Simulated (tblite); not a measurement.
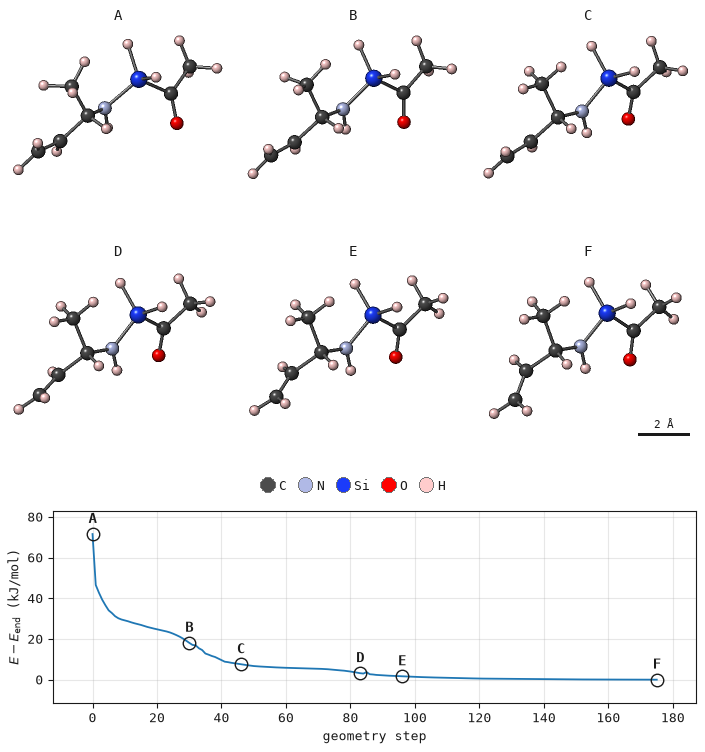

Frames of a relaxation of C$_{6}$H$_{13}$NOSi, marked on the history of the run. Style: ball-and-stick. Shown from a free direction.

Method: GFN2-xTB geometry optimisation, gas phase in tblite 0.8.0. 

> What happens along the run?

Over 175 geometry steps the energy falls by 71.6 kJ/mol. The atom that moves furthest after the best rigid fit is an H atom (1.54 Å). By element the largest moves are H 1.54 Å, O 0.75 Å, C 0.65 Å, N 0.51 Å, Si 0.11 Å. Some distances before and after: C–Si 1.851 → 1.917 Å, N–Si 1.752 → 1.700 Å, C–H 1.135 → 1.086 Å, C–N 1.406 → 1.449 Å. Bond angles that change, for instance: C–N–Si 116.7° → 129.8°, C–C–H 121.5° → 114.4°, C–C–N 117.2° → 110.6°. Among other motions, groups turn about C–C by about 65°, C–C by about 55°, C–C by about 35°. The run took 2.8 s on 1 thread of Arm Neoverse N1, on a shared host. From step 0 to 30: an H atom moves most (0.50 Å), energy −53.5 kJ/mol. From step 30 to 46: the O atom moves most (0.54 Å), energy −10.6 kJ/mol. From step 46 to 83: an H atom moves most (0.58 Å), energy −4.35 kJ/mol. From step 83 to 96: an H atom moves most (0.32 Å), energy −1.56 kJ/mol. From step 96 to 175: an H atom moves most (0.50 Å), energy −1.62 kJ/mol.
